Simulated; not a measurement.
# 2H-MoSe₂ bilayer, 2H (AA'): how its atoms lie

2H-MoSe₂ bilayer, 2H (AA'); a = 3.280 Å in the plane. Cell and atoms were relaxed with PBE with D3(BJ) dispersion.

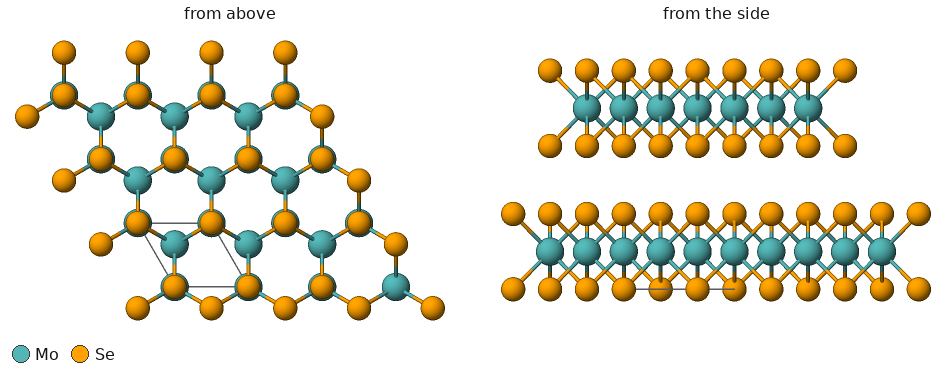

Two layers lie on one another. The gap between them, from the highest nuclei of one to the lowest of the next, measures 3.02 Å, and no bonds cross it. The closest atoms on its two sides are 3.57 Å apart. Each Mo has six Se neighbours, 2.53 Å away, at the corners of a trigonal prism. Seen from above, the lower neighbours of Mo hide right under the upper ones, as in any trigonal prism that stands upright.

The run (cell relaxation, PBE-D3(BJ), MoSe2, 6 atoms, k-mesh 12×12×1, cutoff 420 eV) took 5.8 min on 4 threads of Intel Xeon at 2.50GHz (Skylake/Cascade Lake), shared host.
